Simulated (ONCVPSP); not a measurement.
## Pseudopotential generation, with input and output: S

- system: sulfur (S, Z = 16), core [Ne], reference valence 3s1 3p5, valence charge 6.
- method: ONCV potential, BLYP, scalar-relativistic, made with ONCVPSP 4.0.1

### Input
```
# ATOM AND REFERENCE CONFIGURATION
# atsym  z   nc   nv     iexc    psfile
  S 16.00    3    2  -106131      upf
#
#   n    l    f
    1    0    2.00
    2    0    2.00
    2    1    6.00
    3    0    1.00
    3    1    5.00
#
# PSEUDOPOTENTIAL AND OPTIMIZATION
# lmax
    2
#
#   l,   rc,      ep,       ncon, nbas, qcut
    0    1.00    0.00    4    8    6.30
    1    1.25    0.00    5    9    5.70
    2    1.15    0.26    4    7    7.50
#
# LOCAL POTENTIAL
# lloc, lpopt,  rc(5),   dvloc0
    0    5    1.00    0.00
#
# VANDERBILT-KLEINMAN-BYLANDER PROJECTORs
# l, nproj, debl
    0    0    0.70
    1    3    1.50
    2    1    1.40
#
# MODEL CORE CHARGE
# icmod, fcfact, rcfact
    3    5.25    1.50
#
# LOG DERIVATIVE ANALYSIS
# epsh1, epsh2, depsh
   -2.00    5.00    0.02
#
# OUTPUT GRID
# rlmax, drl
    6.00    0.01
#
# TEST CONFIGURATIONS
# ncnf
    4
# nvcnf
#   n    l    f
    2
    3    0    2.00
    3    1    4.00
#
    2
    3    0    2.00
    3    1    3.00
#
    2
    3    0    2.00
    3    1    2.00
#
    2
    3    0    0.00
    3    1    6.00
#
```

Hardware: 1 CPU thread, shared host.

Launched with:
```bash
oncvpsp.x < S.dat > S.out
```

### The program's output (extracts)
```
ONCVPSP  (Optimized Norm-Conservinng Vanderbilt PSeudopotential)
scalar-relativistic version 4.0.1

#   n    l    f        energy (Ha)
    1    0    2.00    -8.8522744E+01
    2    0    2.00    -7.8265802E+00
    2    1    6.00    -5.8050259E+00
    3    0    1.00    -6.5371389E-01
    3    1    5.00    -2.7216671E-01

Reference configufation results
  iterations    28
  all-electron total energy (Ha)   -3.98852059D+02

Begin loop to  construct optimized pseudo wave functions
and semi-local pseudopoentials for all angular momenta

Calculating optimized projector #   1

 for l=   0

    Fraction of norm inside rc  0.117420
    Optimizing pswf for qcut=   6.29 a_B^-1,  ecut=  19.79 Ha

optimize: ERROR ps0norm > uunorm, code will stop
```

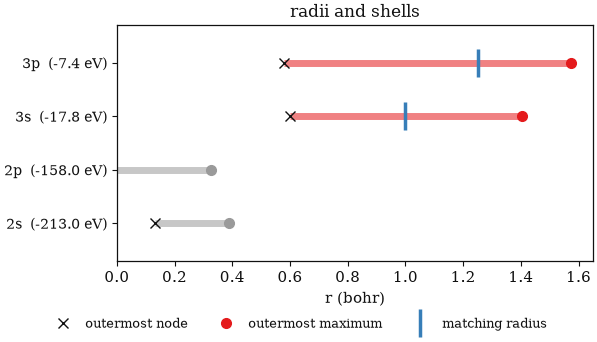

Fig. 1: Outer shells of the all-electron reference atom: each bar runs from the outermost node (or the nucleus) to the outermost maximum of u(r); the tick is the radius chosen for the pseudo-wave. Shells without a tick have no pseudo-wave of their own. Levels, nodes and maxima are from ld1.x, scalar-relativistic.

- Radii against the shells: 3s: 1.00 bohr, between node and maximum; 3p: 1.25 bohr, between node and maximum.

### Outcome

| quantity | value |
| --- | --- |
| outcome | ended with an error |

### Diagnosis

The generator stopped with the message “optimize: ERROR ps0norm > uunorm, code will stop”. In words: the continuity conditions at rc already need more norm inside rc than the all-electron wave has, so norm conservation cannot be met. It was at work on the s channel when it stopped.

Cost: the ONCVPSP run behind this lasted 0.23 s of wall time on one thread (processor not recorded).
